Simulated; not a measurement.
# States layer by layer in 1T-GeSe₂ monolayer

The density of states of 1T-GeSe₂ monolayer, projected onto the atoms of each layer (PBE-D3(BJ), 54 × 54 k-points in the plane). Symbols along the top name the layers, the dashed line is the Fermi level. The brightest or darkest 1 % of values share one colour.

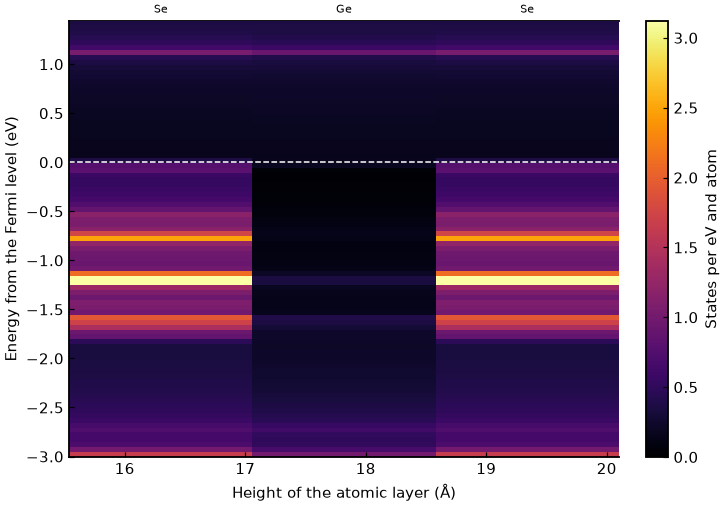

Within 1 eV of the Fermi level the Se layers at 16.3 and 19.3 Å have the most states, 0.60 per eV and atom, and the Ge layer at 17.8 Å the fewest, 0.14. Only some of the empty bands were computed, so the map stops below the last of them and may lack states near its top. The sheet is a model: the run doesn't tell whether it can be made.

Run time: 1.9 min on 4 threads of Arm Neoverse V1, shared host (SCF, bands and DOS, PBE-D3(BJ), GeSe2, 3 atoms, k-mesh 54×54×1, cutoff 420 eV).
